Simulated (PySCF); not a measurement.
Run report: C₁₀H₁₀F₄N₂Zr, excited-state calculation

System: C₁₀H₁₀F₄N₂Zr (cis-Zr(py)2F4), SMILES [F][Zr]([F])([F])([F])(<-[n]1ccccc1)<-[n]1ccccc1.
Method: TDDFT CAM-B3LYP/def2-SVPD, vertical, gas phase, core orbitals frozen in the response (PySCF 2.14.0).

The geometry comes from this level: PBE0-D3(BJ)/def2-SVP. It belongs to a series of runs on one base structure; here: cis, py.

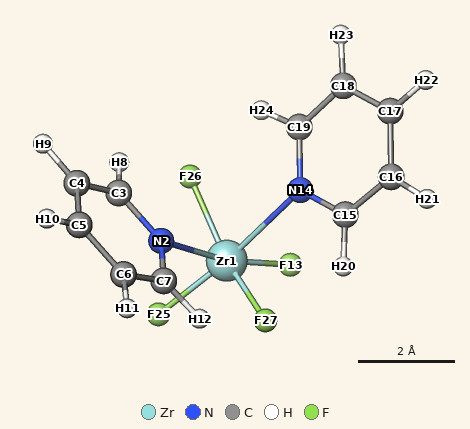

Figure 1. The input geometry (ball-and-stick view, seen at a tilt; atoms are numbered from 1 in the order of the input). Sticks mark near contacts. Bond lengths as drawn: C–C 1.39 Å, C–H 1.09 Å, C–N 1.34 Å, F–Zr 1.92 to 1.97 Å and N–Zr 2.44 Å.

The input
```
{"job": {"kind": "uv", "xc": "CAM-B3LYP", "basis": "def2-SVPD", "ip": false, "nstates": 10}, "charge": 0, "multiplicity": 1}
Zr    -1.759688    -0.034020    -1.581893
N     -1.454793     0.059364     0.839989
C     -1.398090     1.238872     1.470022
C     -1.335570     1.338179     2.855399
C     -1.333547     0.168753     3.611070
C     -1.391265    -1.056517     2.951862
C     -1.450309    -1.067653     1.562638
H     -1.405288     2.117342     0.819947
H     -1.293239     2.321221     3.327339
H     -1.288986     0.211580     4.702116
H     -1.393817    -1.998706     3.502406
H     -1.495744    -1.994255     0.985116
F     -1.611948    -0.105776    -3.497070
N      0.682319    -0.075370    -1.531221
C      1.337131    -1.242622    -1.533329
C      2.723484    -1.315421    -1.609060
C      3.452779    -0.131803    -1.683380
C      2.767637     1.080646    -1.677998
C      1.379388     1.064846    -1.602765
H      0.706741    -2.133202    -1.470988
H      3.216240    -2.289096    -1.612068
H      4.543512    -0.153669    -1.746220
H      3.296946     2.033124    -1.736334
H      0.782442     1.980328    -1.596354
F     -3.650108    -0.008996    -1.238395
F     -1.361671     1.874692    -1.317985
F     -1.417178    -1.927460    -1.172422
```

The first line tells a small driver script what to run in PySCF; the rest is the geometry in Å.

Hardware: 2 CPU threads, shared host.

Run as:
```bash
OMP_NUM_THREADS=2 python <driver script> task.json out
```

Output
```
coarse grid: 116168 points
cycle   1  E = -940.5495074723  dE = -2.387e+00  |g| = 2.329e+00  |ddm| = 2.151e+01
cycle   2  E = -883.5161082209  dE =  5.703e+01  |g| = 9.168e+00  |ddm| = 3.257e+02
cycle   3  E = -941.8541475550  dE = -5.834e+01  |g| = 1.615e+00  |ddm| = 3.260e+02
cycle   4  E = -942.3648932207  dE = -5.107e-01  |g| = 3.826e-01  |ddm| = 4.466e+00
cycle   5  E = -942.3970871808  dE = -3.219e-02  |g| = 1.104e-01  |ddm| = 1.299e+00
cycle   6  E = -942.3988671857  dE = -1.780e-03  |g| = 7.891e-02  |ddm| = 6.094e-01
cycle   7  E = -942.4001274786  dE = -1.260e-03  |g| = 1.847e-02  |ddm| = 1.370e-01
cycle   8  E = -942.4002078866  dE = -8.041e-05  |g| = 3.110e-03  |ddm| = 1.021e-01
cycle   9  E = -942.4002115125  dE = -3.626e-06  |g| = 1.085e-03  |ddm| = 1.324e-02
final grid: 248608 points
cycle  10  E = -942.4000712372  dE = -3.608e-07  |g| = 1.307e-03  |ddm| = 3.067e-02
cycle  11  E = -942.4000707196  dE =  5.176e-07  |g| = 2.031e-03  |ddm| = 8.661e-03
cycle  12  E = -942.4000716814  dE = -9.618e-07  |g| = 1.586e-04  |ddm| = 5.634e-03
cycle  13  E = -942.4000716865  dE = -5.140e-09  |g| = 4.934e-05  |ddm| = 6.443e-04
cycle  14  E = -942.4000716871  dE = -6.144e-10  |g| = 2.025e-05  |ddm| = 3.008e-04
```

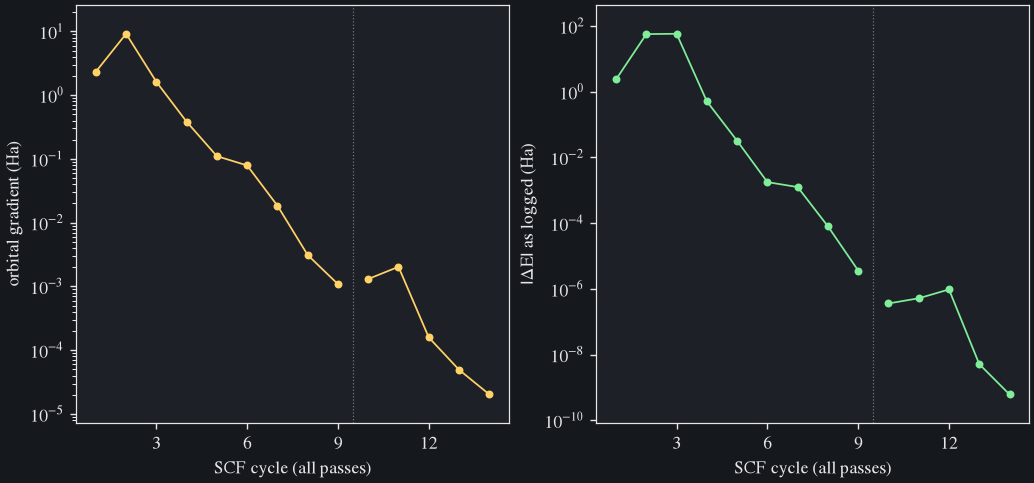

Figure 2. Convergence of the self-consistent field: orbital gradient and size of the energy change against the SCF cycle. The dotted line marks the change from a coarse to the final integration grid. The first 9 cycles use a coarse grid, the final grid takes over at cycle 10, and the field converges after 14 cycles in all.

```
converged SCF energy = -942.4000716871

Static polarisability (au): isotropic 158.301, principal 147.595 162.536 164.773

Singlet excitations
state   eV       nm        f      main configurations
  1   5.4646    226.9   0.00006   H->L 0.51, H-1->L+1 0.32
  2   5.5105    225.0   0.10093   H-1->L 0.47, H->L+1 0.34
  3   5.8809    210.8   0.01876   H-4->L 0.37, H-2->L 0.29, H-5->L+1 0.27
  4   5.9750    207.5   0.00519   H-5->L 0.40, H-4->L+1 0.30, H-2->L+1 0.17
  5   6.3992    193.7   0.00532   H->L+2 0.34, H-1->L+3 0.22, H-2->L 0.17
  6   6.4445    192.4   0.00484   H-1->L+2 0.33, H->L+3 0.25, H-3->L 0.20
  7   6.5801    188.4   0.00000   H-4->L+2 0.38, H-5->L+3 0.30, H-2->L+2 0.24
  8   6.6159    187.4   0.00033   H-5->L+2 0.39, H-4->L+3 0.32, H-2->L+3 0.19
  9   7.0372    176.2   0.00041   H->L 0.42, H-1->L+1 0.41
 10   7.0401    176.1   0.00361   H-1->L 0.44, H->L+1 0.43

Triplet excitations (Tamm-Dancoff, eV): 4.2943 4.3028 4.3685 4.3764
```

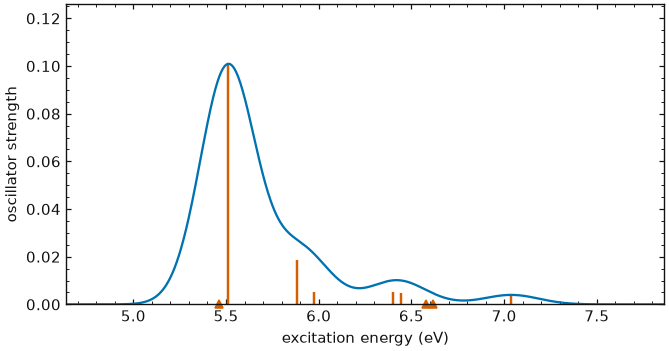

Figure 3. Computed excitations as sticks (degenerate states added up, dark ones marked on the axis), with a Gaussian envelope of 0.35 eV full width at half maximum, scaled to the tallest. Of the 10 states the lowest lies at 5.46 eV (f = 0.000); the strongest line is at 5.51 eV, or 225 nm (f = 0.101).

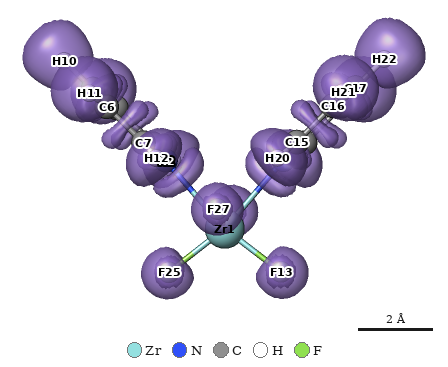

Figure 4. Isosurface of the electron localisation function at 0.8 (purple), seen face on. Only the valence region is drawn (cores and ρ < 0.01 e/Å³ removed). Along the contacts the grid gives the following. C–N (1.34 Å): the ELF peaks at about 0.90 between the atoms, which marks localised, shared-pair bonding.

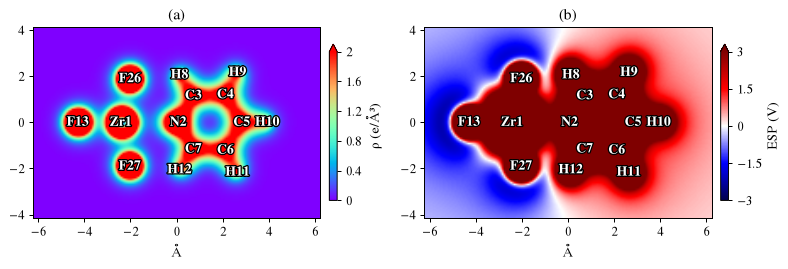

Figure 5. (a) electron density; (b) electrostatic potential on the plane of atoms C3, C4 and C5. The section cuts through Zr, N, C, H and F sites. C–C (1.39 Å): ρ is about 2.1 e/Å³ halfway. Zr–F (1.92 Å): ρ is about 0.88 e/Å³ halfway. Zr–N (2.44 Å): ρ is about 0.33 e/Å³ halfway.

Key numbers

```csv
quantity,value
outcome,converged
total energy,−942.400072 hartree
HOMO,−9.51 eV
LUMO,−0.86 eV
dipole moment,9.63 D
mean polarisability,158.30 a.u.
lowest singlet excitation,5.46 eV
wall time,2.8 min (CPU time 6.3 min)
peak memory,4.5 GiB
```

Remarks

Spin–orbit coupling is left out, which matters for the heavy atoms.

Hardware: 2 threads of AMD EPYC 9R45. The machine was shared with other jobs.
